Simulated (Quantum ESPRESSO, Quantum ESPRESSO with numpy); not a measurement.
## NaLaTe2 (invented, started as CuAu-ordered zincblende): Seebeck coefficient, 600 K against p-type doping, fitted and tested on a withheld row

System: NaLaTe2 (invented, started as CuAu-ordered zincblende), 1 Na, 1 La and 2 Te in the cell, space group P-4m2. Cell as run: a = 4.991, b = 4.991, c = 7.228 Å, angles 90.0, 90.0, 90.0°, 4 atoms. From the study “Carriers in NaLaTe2 (invented, started as CuAu-ordered zincblende)”.

Method: DFT PBEsol, scalar-relativistic, plane waves, GBRV ultrasoft pseudopotentials (Quantum ESPRESSO 7.5). Settings shared by all rows: cutoff 45 Ry. At 300 K and 1e18 cm⁻³ the electrons give a Lorenz number of 2.71e-8 V²/K², against 1.86e-8 for one parabolic band: non-parabolic or further bands raise it, and so does an edge that the interpolation resolves poorly, so the value is rough. Semilocal functionals usually give gaps that are too small, and light masses that are too light along with them. Spin–orbit coupling is left out, which can shift and split bands of the heavier elements. The structure was built on a prototype and is not known to exist; its stability against other structures was not tested.

Mean of the diagonal.

Computed values, one withheld:

```csv
p-type doping (cm⁻³),"Seebeck coefficient, 600 K (μV/K)"
1.000e17,896.2
1.000e18,697.8
3.000e18,603.2
1.000e19,499.6
3.000e19,405.5
1.000e20,?
3.000e20,214.0
1.000e21,123.9
```

**Question.** Choose a law, fit it, and give the withheld Seebeck coefficient, 600 K (p-type doping = 1.000e20 cm⁻³).

**Law.** For a non-degenerate semiconductor the Seebeck coefficient moves by (k/e) ln 10 = 198 μV/K for each decade of carriers, a straight line in log10 n. Only rows with |S| over 200 μV/K (a picked bound, near the onset of degeneracy) and past any maximum of |S| are used. In symbols, S = c0 + c1 log10 n, with Seebeck coefficient, 600 K in μV/K.

**Fit.** Least squares on 6 rows: the means are 18.7385 for log10 n and 552.717 for the value; the sums about the means are Sxx = 7.27229 and Sxy = -1428.96. So c1 = Sxy/Sxx = -196.494 and c0 = 552.717 − c1 × 18.7385 = 4234.71.

```csv
p-type doping (cm⁻³),log10 n,computed,fit,computed − fit
1.000e17,17,896.2,894.31,1.89
1.000e18,18,697.8,697.82,-0.02
3.000e18,18.477,603.2,604.09,-0.89
1.000e19,19,499.6,501.32,-1.72
3.000e19,19.477,405.5,407.60,-2.10
3.000e20,20.477,214.0,211.10,2.90
```

The slope is -196 μV/K a decade, 99 % of the non-degenerate 198.

**Prediction.** At p-type doping = 1.000e20 cm⁻³, log10 n = 20, so the law predicts 304.83 μV/K. The computed value is 303.6 μV/K, 1.23 below the prediction (0.4 % of it). The row lies between fitted rows, so this is an interpolation. The miss is smaller than the rms residual of the fit, 1.83.

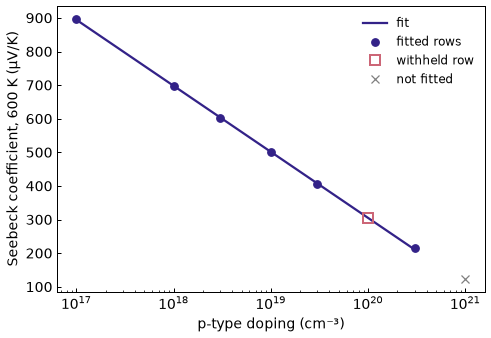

The rows, the fitted law and the withheld row.

Measured cost of this study's runs, whether or not they are used above (Quantum ESPRESSO's pw.x, PBEsol, NaLaTe2, 4 atoms, cutoff 45 Ry), all on 4 MPI ranks of Arm Neoverse V2, shared host:

| run | k-mesh | dense mesh | runs | wall time |
| --- | --- | --- | --- | --- |
| SCF | 4×4×4 | – | 1 | 25 s |
| cell relaxation | 6×6×4 | – | 1 | 14 min |
| SCF | 6×6×4 | – | 1 | 47 s |
| states at fixed density | 12×12×8 | 12×12×8 | 1 | 73 s |
| bands at fixed density | – | – | 4 | 11 s to 1.7 min each |

Each time is that of one step. Some steps read the files of earlier runs, which need not all be listed here.

[Launcher and loader lines and one remark on files are left out of these logs.]

[Logs are printed without paths, hosts, clocks, repeated set-up lines and the standing remarks that a program may print on its own settings, such as how far it seeks lower states.]

[Hosts, paths, dates, database ids (printed as entryN), source tags and the programs' standing remarks are cut or masked in the printed files.]
